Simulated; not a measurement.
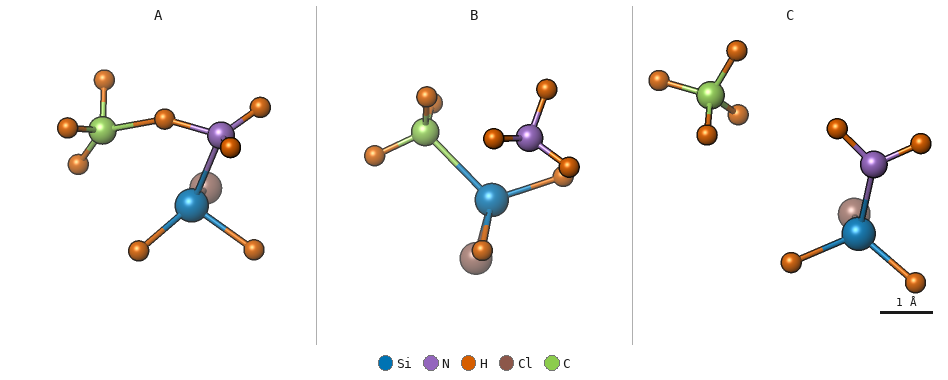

Three geometries of CH8ClNSi: a saddle point and the two minima that it joins, in shuffled order. A ball-and-stick model, seen from a free direction. Sticks join atoms that are closer than about 1.2 times the sum of their covalent radii (a little more with hydrogen).

Stationary points at PBE0-D4/def2-TZVP, single-point energies with wB97X-V, PBE-D4, CCSD(T) (def2-TZVPP where no basis is named). The energies are electronic, without zero-point or thermal terms, and both ends are the minima reached downhill from the saddle, with any fragments still in contact.

Identify the saddle point and describe the reaction.

Frame A is the saddle point. Counted by bonded pieces, C holds CH₄ + SiH₄NCl and B holds CH₅ClSi + NH₃. From C over the saddle to B, bonds form: C–Si (3.97 → 2.28 → 1.86 Å), H–N (3.54 → 1.21 → 1.01 Å). Bonds break: N–Si (1.70 → 1.86 → 2.75 Å), C–H (1.09 → 1.49 → 3.47 Å). The saddle has one imaginary mode, 1382i cm⁻¹. With wB97X-V the barrier is 68.7 kcal/mol from C and 56.6 kcal/mol from B, and B lies 12.1 kcal/mol above C.

| level | barrier from C (kcal/mol) | barrier from B (kcal/mol) | B less C (kcal/mol) |
| --- | --- | --- | --- |
| wB97X-V | 68.7 | 56.6 | 12.1 |
| PBE-D4 | 59.2 | 48.6 | 10.6 |
| CCSD(T) | 69.1 | 57.0 | 12.1 |

Limits of the set-up: the start holds two separate molecules, 2.6 Å apart at their closest, whose relative position is a soft coordinate.

Wall times with 12 atoms in the input: PBE-D4/def2-TZVPP (3 runs), 1.6 to 1.9 s each; wB97X-V/def2-TZVPP (3 runs), 6.5 to 7 s each; CCSD(T)/def2-TZVPP (3 runs), 1.8 to 2 min each; PBE0-D4/def2-TZVP vibrational analysis (3 runs), 1.8 to 2.1 min each. They ran on 4 threads of Arm Neoverse V2. The times give a sense of scale, and aren't a controlled comparison. The hosts were shared, so the times are rough. The program was a development build.
